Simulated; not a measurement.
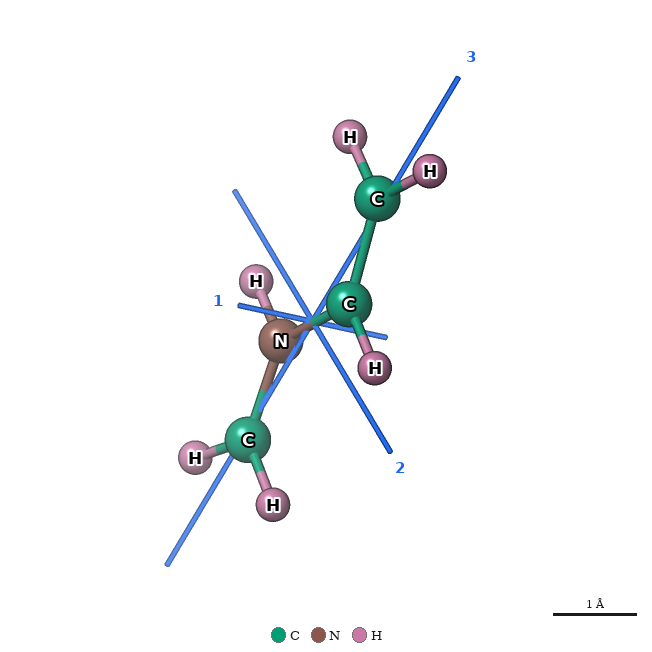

The three principal axes of inertia are drawn and numbered. Depth is shown by fading: the farther an atom, the more it takes the colour of the background. The species has charge +1 and is a spin singlet. The geometry was computed by an optimisation with PBE0-D4/def2-TZVP. No frequency run is at hand to confirm it as a minimum. Masses are those of the most abundant isotopes; constants are for the rigid equilibrium geometry.

**Which line is the a axis (least moment of inertia), which b and which c?**

a is line 3, b is line 2, c is line 1; the moments are 11.9, 107, 119 u Å².

**What kind of rotor is it, and what are its rotational constants in GHz?**

An asymmetric top (Cs): A = 42.6, B = 4.71, C = 4.25 GHz. Ray's parameter κ is −0.98, close to the prolate limit.

Timing: the PBE0-D4/def2-TZVP run behind this (10 atoms in its input) took 20 s of wall time on 2 threads of Arm Neoverse V2. The host was shared with other jobs. The program was a development build.
